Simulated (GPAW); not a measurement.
**free-standing triangular Ni monolayer, spacing 2.48 A: from the magnetic state to anisotropy**

One collinear state of free-standing triangular Ni monolayer, spacing 2.48 A is converged, and its anisotropy computed from it.

Program: GPAW 26.7.0. Level of theory: PBE; plane waves with GPAW's PAW setups, scalar-relativistic. Results are calculated unless marked as measured.

## (1) Set-up

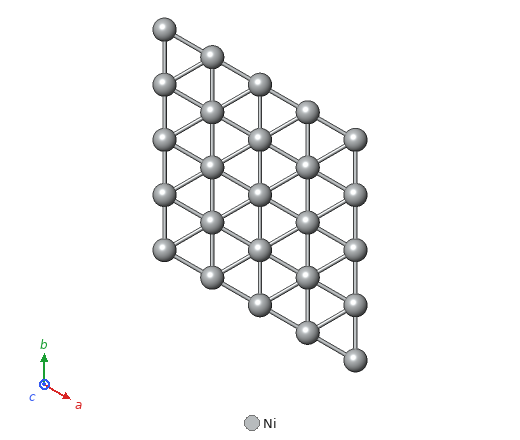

The starting structure, seen from above (nickel light grey). 4×4×1 cells are drawn. Some periodic images of atoms are drawn too.

The cell holds 1 atom: 1 Ni. Its edges and angles: a = 2.480 Å, b = 2.480 Å, c = 14.000 Å, α = 90.0°, β = 90.0°, γ = 120.0°. model lattice. Vacuum lies along c.

## (2) Self-consistent state

All later steps read the density of this run.

File order1.py:

```python
import json
import numpy as np
from ase import Atoms
from ase.parallel import paropen, parprint
from gpaw import GPAW

atoms = Atoms(['Ni'],
    cell=[[2.48, 0.0, 0.0],
         [-1.24, 2.147743, 0.0],
         [0.0, 0.0, 14.0]],
    scaled_positions=[[0.0, 0.0, 0.5]],
    pbc=True,
    magmoms=[1.0])
atoms.calc = GPAW(mode={'name': 'pw', 'ecut': 550},
    xc='PBE',
    kpts={'size': (12, 12, 1), 'gamma': True},
    occupations={'name': 'fermi-dirac', 'width': 0.1},
    convergence={'density': 1e-05, 'energy': 1e-05},
    maxiter=200,
    txt='order1.txt')
e = atoms.get_potential_energy(force_consistent=True)
res = {'free_energy': e, 'energy_sigma0': atoms.get_potential_energy(), 'fermi_energy': atoms.calc.get_fermi_level()}
res['moments'] = atoms.get_magnetic_moments().tolist()
res['total'] = atoms.get_magnetic_moment()
parprint('site moments (muB):', np.round(res['moments'], 3))
parprint(f"total moment: {res['total']:.3f} muB")
parprint(f'free energy: {e:.6f} eV')
atoms.calc.write('order1.gpw')
with paropen('results.json', 'w') as f:
    json.dump(res, f)
```

Launch:

```console
$ OMP_NUM_THREADS=1 python3 order1.py > order1.log
```

Numbers of over 12 decimals in the logs are rounded to 6 here.

The program printed:

```text
site moments (muB): [0.915]
total moment: 0.845 muB
free energy: -6.057585 eV

--- order1.txt ---
Input parameters:
  mode=PW(ecut=550),
  convergence={'density': 1e-05, 'energy': 1e-05},
  kpts=MonkhorstPack(size=(12, 12, 1), gamma=True),
  maxiter=200,
  occupations=Occupations(name='fermi-dirac', width=0.1),
  xc=XC(name='PBE')

Diagonalizing LCAO Hamiltonian
Converting LCAO to pw mode

       Ni

Atoms  # Å, Bohr magnetons
|   | symbol |        x |        y |        z |    initial magnetic moments |
|---|--------|----------|----------|----------|-----------------------------|
| 0 |     Ni | 0.000000 | 0.000000 | 7.000000 | ( 0.0000,  0.0000,  1.0000) |

Unit cell  # Å
| periodic |         x |        y |         z |   lengths |     angles |
|----------|-----------|----------|-----------|-----------|------------|
|      yes |  2.480000 | 0.000000 |  0.000000 |  2.480000 |  90.000000 |
|      yes | -1.240000 | 2.147743 |  0.000000 |  2.480000 |  90.000000 |
|      yes |  0.000000 | 0.000000 | 14.000000 | 14.000000 | 120.000000 |

Number of symmetries: 24

BZ-sampling:
  Number of BZ points: 144
  Number of IBZ points: 19

  Monkhorst-Pack size: [12, 12, 1]
  Monkhorst-Pack shift: [0.041667, 0.041667, 0.0]

Plane wave coefficients: 2204
Cutoff: 550.0 eV

Spin-components: 2 (collinear spins)
Bands:           12
Projectors:      6
Spin-degeneracy: 1
Datatype:        complex128

Parallelization:
  kpt:    1
  domain: 1
  band:   1

Density:
  Valence electrons: 16.0
  Components: 2
  Grid points: [14 14 80]
  Charge: 0.0  # |e|

Potential:
  Grid points: [14 14 80]

[... setups left out ...]
Reference energy: -41367.998447  # eV

eigensolver:
  PPCG
  Converge bands: occupied
  niter=2

density mixing:
  MSR1-Mixer
  Pratt-step length: 0.05
  Maximum mixing coefficient: 0.75
  Old densities: 10
  SVD Regularization: 0.005
  Good broyden scale: 1.0
  Trust region scale: 1.0
  Backstep threshold: 4.0
  History deletion threshold: 6.0
  Fourier metric: weight=20.0, sigma=0.015

occupation numbers:
  Fermi-Dirac:
    width: 0.1000  # eV

poisson solver:
  ecut: 4400.0  # eV

xc functional:
  name: PBE with 2 nearest neighbor stencil

convergence criteria:
- Maximum integral of absolute [dens]ity change: 1e-05 electrons / valence electron
- Maximum [total energy] change in last 3 cyles: 1e-05 eV / valence electron
- Maximum integral of absolute [eigenst]ate change: 4e-08 eV^2 / valence electron
maximum number of iterations: 200

SCF iterations
|iter     |      energy | eigst |  dens |  magmom |
|---------|-------------|-------|-------|---------|
|iter:   1|       0s |   -6.419963 | +0.34 |       |  +1.0009|
|iter:   2|       1s |   -6.230917 | -0.80 | -1.12 |  +0.9899|
|iter:   3|       3s |   -6.002635 | -1.44 | -1.24 |  +0.9615|
|iter:   4|       4s |   -5.998669 | -2.41 | -1.63 |  +0.9262|
|iter:   5|       5s |   -6.007281 | -2.45 | -1.79 |  +0.8738|
|iter:   6|       7s |   -6.011052 | -3.28 | -2.20 |  +0.8618|
|iter:   7|       8s |   -6.018453 | -3.22 | -2.32 |  +0.8401|
|iter:   8|       9s |   -6.019594 | -4.12 | -2.64 |  +0.8415|
|iter:   9|      11s |   -6.021263 | -4.10 | -2.86 |  +0.8445|
|iter:  10|      12s |   -6.021152 | -5.35 | -3.71 |  +0.8449|
|iter:  11|      14s |   -6.021161c| -6.13 | -4.30 |  +0.8450|
|iter:  12|      15s |   -6.021161c| -6.73 | -4.43 |  +0.8452|
|iter:  13|      16s |   -6.021179c| -7.18 | -4.96 |  +0.8451|
|iter:  14|      17s |   -6.021186c| -7.66c| -5.36c|  +0.8451|

Converged in 14 steps
Energy contributions relative to reference atoms: (reference = -41367.998447)

Energy contributions:
  Kinetic:           3.532149
  Coulomb:          -2.510196
  Zero:              0.116260
  External:          0.000000
  Xc:               -7.122999
  Entropy:          -0.072799
  Spinorbit:         0.000000
  ----------------------------
  Free energy:      -6.057585
  Extrapolated:     -6.021186

dipole moment: (-2.524762, -4.373017, 0.000003)  # |e|*Ang

Total magnetic moment: (0.000000, 0.000000, 0.845119)

Local magnetic moments
|        x |        y |        z |
|----------|----------|----------|
| 0.000000 | 0.000000 | 0.915241 |  # Ni   0

Fermi level: -3.278
Eigenvalues  # (at kpt = [-0.000, -0.000, 0.000])
| band index |      eig [eV] | occ [0-1] |      eig [eV] | occ [0-1] |
|------------|---------------|-----------|---------------|-----------|
|          0 |       -67.096 |     1.000 |       -65.996 |     1.000 |
|          1 |       -67.096 |     1.000 |       -65.996 |     1.000 |
|          2 |       -66.773 |     1.000 |       -65.678 |     1.000 |
|          3 |        -8.894 |     1.000 |        -8.872 |     1.000 |
|          4 |        -5.300 |     1.000 |        -4.544 |     1.000 |
|          5 |        -5.300 |     1.000 |        -4.427 |     1.000 |
|          6 |        -5.009 |     1.000 |        -4.426 |     1.000 |
|          7 |        -4.143 |     1.000 |        -2.897 |     0.022 |
|          8 |        -4.143 |     1.000 |        -2.897 |     0.022 |
|          9 |        -2.277 |     0.000 |        -2.378 |     0.000 |
|         10 |         1.660 |     0.000 |         1.602 |     0.000 |
|         11 |         2.681 |     0.000 |         2.588 |     0.000 |

No gap
No difference between direct/indirect transitions
```

Wall time 21 s (1 MPI rank of Arm Neoverse V1, shared host); peak memory 0.18 GiB.

Spin moment in the augmentation sphere by atom:

```csv
atom,spin moment in the augmentation sphere (μB)
Ni1,0.915
```

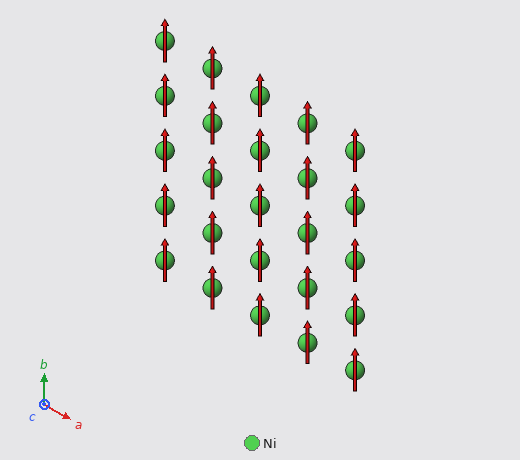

Spin moment in the augmentation sphere as arrows, the longest 0.915 μB. Up and down stand for the sign. Arrows give size and sign along the axis of quantisation, drawn up and down the page. 4×4×1 cells are drawn. Some periodic images of atoms are drawn too.

Read from the output:

- magnetization: 0.8451 μB
- final state: ferromagnetic

After 14 cycles the largest moment stands at 0.915 μB.

## (3) More states at fixed density

The steps that follow sum over empty states, which the ground-state run does not converge; 14 states a spin are converged here at the frozen density and written with their wave functions.

It starts from the saved density of the lowest of the states tried.

File nscf.py:

```python
from gpaw import GPAW

calc = GPAW('order1.gpw').fixed_density(
    kpts={'size': (12, 12, 1), 'gamma': True},
    nbands=18,
    convergence={'bands': 14, 'eigenstates': 1e-9},
    parallel={'domain': 1},
    txt='nscf.txt')
calc.write('nscf.gpw', mode='all')
```

Launch:

```console
$ OMP_NUM_THREADS=1 python3 nscf.py > nscf.log
```

The program printed:

```text
Input parameters:
  mode=PW(ecut=550),
  convergence={'bands': 14, 'eigenstates': 1e-09},
  gpts=array([14, 14, 80]),
  kpts=MonkhorstPack(size=(12, 12, 1), gamma=True),
  maxiter=200,
  nbands=18,
  occupations=Occupations(name='fermi-dirac', width=0.1),
  parallel={'domain': 1},
  xc=XC(name='PBE')
```

Wall time 20 s (1 MPI rank); peak memory 0.19 GiB.

## (4) Energy against the direction of the moments

Spin–orbit coupling is added in the basis of the saved states for each direction of the moments. The change in the band energy is the anisotropy energy, with no new self-consistent run.

File anisotropy.py:

```python
import json
import numpy as np
from ase.parallel import paropen, parprint
from gpaw import GPAW
from gpaw.spinorbit import soc_eigenstates

calc = GPAW('nscf.gpw')
angles = [[0.0, 0.0], [90.0, 0.0], [90.0, 90.0], [90.0, 45.0], [54.7356, 45.0], [45.0, 0.0]]  # theta, phi in degrees
res = {'rows': []}
for scale in [1.0]:
    e0 = None
    for theta, phi in angles:
        soc = soc_eigenstates(calc, n2=14, scale=scale, theta=theta, phi=phi)
        e = soc.calculate_band_energy()
        e0 = e if e0 is None else e0
        orbital = soc.get_orbital_magnetic_moments()
        res['rows'].append([scale, theta, phi, 1000 * (e - e0), orbital.tolist()])
        parprint(f'scale {scale} theta {theta:6.1f} phi {phi:6.1f}  dE = {1000 * (e - e0):9.4f} meV  |L| =', np.round(np.linalg.norm(orbital, axis=1), 4))
with paropen('results.json', 'w') as f:
    json.dump(res, f)
```

Launch:

```console
$ OMP_NUM_THREADS=1 python3 anisotropy.py > anisotropy.log
```

The program printed:

```text
scale 1.0 theta    0.0 phi    0.0  dE =    0.0000 meV  |L| = [0.0876]
scale 1.0 theta   90.0 phi    0.0  dE =   -1.3787 meV  |L| = [0.1769]
scale 1.0 theta   90.0 phi   90.0  dE =   -1.3787 meV  |L| = [0.1769]
scale 1.0 theta   90.0 phi   45.0  dE =   -1.3787 meV  |L| = [0.1769]
scale 1.0 theta   54.7 phi   45.0  dE =   -0.9190 meV  |L| = [0.1532]
scale 1.0 theta   45.0 phi    0.0  dE =   -0.6892 meV  |L| = [0.1398]
```

It took 2.8 s on 1 MPI rank; peak memory 0.14 GiB.

Theta from the Cartesian z axis, phi from x; spin up lies along the direction. Anisotropy, by row:

```csv
spin-orbit scale,theta (degrees),phi (degrees),band energy less that along z (meV a cell),orbital moment of atom 1 along the direction (μB),sum of orbital moments along the direction (μB a cell)
1,0,0,0,0.08764,0.08764
1,90,0,-1.379,0.1769,0.1769
1,90,90,-1.379,0.1769,0.1769
1,90,45,-1.379,0.1769,0.1769
1,54.74,45,-0.919,0.1472,0.1472
1,45,0,-0.6892,0.1324,0.1324
```

## (5) Results

| Property | Result |
| --- | --- |
| state | ferromagnetic |
| largest site moment | 0.915 μB |
| spread of the directions' energies | 1.38 meV a cell |
| easiest direction tried | the plane normal to z |

In words: About the ferromagnetic state the directions differ by 1.38 meV a cell, with the plane normal to z easiest. No opposed order was compared. The anisotropy comes from the force theorem at a frozen potential; it needs a check on a finer mesh, and shape anisotropy is not in it.

[Logs and program files are shortened in this print: banners, set-up blocks, solver, clock and traceback lines can be left out without a mark of their own.]

[Logs are printed without paths, hosts, clocks, repeated set-up lines and the standing remarks that a program may print on its own settings, such as how far it seeks lower states.]

[Hosts, paths, dates, database ids (printed as entryN), source tags and the programs' standing remarks are cut or masked in the printed files.]

[Where a cell is said to come from a database of computed structures, the database is the Materials Project.]
